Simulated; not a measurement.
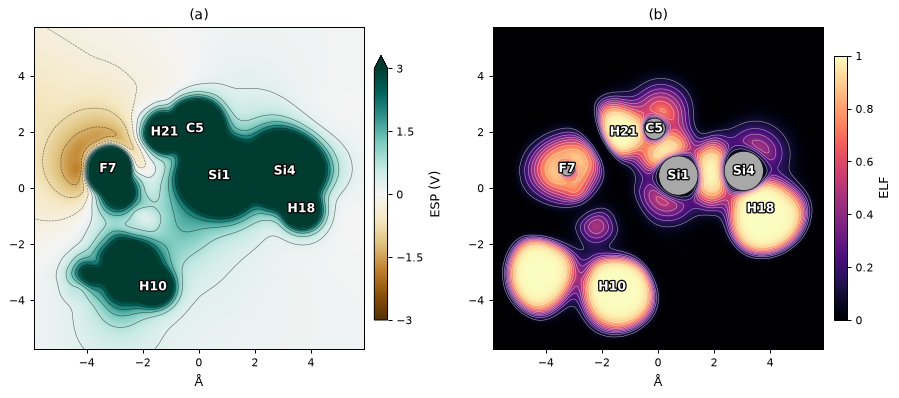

Figure. CH₁₀Si₃···H₄OSi···HF. (a) electrostatic potential; (b) ELF on the plane of atoms Si1, Si4 and H18. Grey discs cover the atomic cores in the ELF map.

The product side of a reaction path; geometry: PBE0-D4/def2-TZVP.

The calculation used an electronic-structure code, RKS PBE0-D4/def2-TZVPP.

```yaml
atoms:
  - { symbol: Si, position_ang: [-0.8810, -0.3924, -0.8124] }
  - { symbol: Si, position_ang: [1.6910, 0.5428, 3.1301] }
  - { symbol: Si, position_ang: [1.3929, -0.9186, -1.0095] }
  - { symbol: Si, position_ang: [-2.1546, -2.1955, -1.5896] }
  - { symbol: C, position_ang: [-1.3205, 1.2237, -1.6561] }
  - { symbol: H, position_ang: [0.8601, 2.3790, 0.9488] }
  - { symbol: F, position_ang: [0.9554, 2.9681, 0.2163] }
  - { symbol: H, position_ang: [-1.2007, -0.2902, 0.6567] }
  - { symbol: O, position_ang: [0.5851, 1.2223, 2.0865] }
  - { symbol: H, position_ang: [2.2907, -0.6750, 2.5283] }
  - { symbol: H, position_ang: [2.7156, 1.5862, 3.3458] }
  - { symbol: H, position_ang: [1.0303, 0.1786, 4.4085] }
  - { symbol: H, position_ang: [1.6900, -2.1626, -0.2471] }
  - { symbol: H, position_ang: [2.2583, 0.1768, -0.4986] }
  - { symbol: H, position_ang: [1.7162, -1.1577, -2.4426] }
  - { symbol: H, position_ang: [-3.6107, -1.9250, -1.4373] }
  - { symbol: H, position_ang: [-1.8686, -2.4307, -3.0314] }
  - { symbol: H, position_ang: [-1.8178, -3.4314, -0.8326] }
  - { symbol: H, position_ang: [-2.3770, 1.4608, -1.5134] }
  - { symbol: H, position_ang: [-1.1296, 1.1495, -2.7292] }
  - { symbol: H, position_ang: [-0.7153, 2.0393, -1.2538] }
  - { symbol: H, position_ang: [-0.1096, 0.6518, 1.7325] }
```

**Read the bonding off the picture.**

The section cuts through Si, C, F and H sites.
C–Si (1.88 Å): the ELF peaks at about 0.95 between the atoms, as expected for localised, covalent bonding.
Si–Si (2.34 Å): the ELF peaks at about 1 between the atoms (a covalent bond).
C–H (1.09 Å): the ELF climbs to about 1 towards the hydrogen, as it does in any bond to H (a covalent bond by its length).
The ELF also peaks beside F7, away from the bonds: lone-pair regions.
Outside the dense part of the complex the potential is most negative (−1.8 V) near F7.

Run time: the PBE0-D4/def2-TZVPP run behind this (22 atoms in its input) took 3 s on one NVIDIA H100 GPU, with 4 threads of AMD EPYC 7R13. Command: `dft run in.yaml --threads 4 --pin off --events-out ev --progress --plain --max-ram 46080MiB --backend cuda --devices 0, --max-vram 37GiB`. The host and GPU were shared, and the program was a development build.
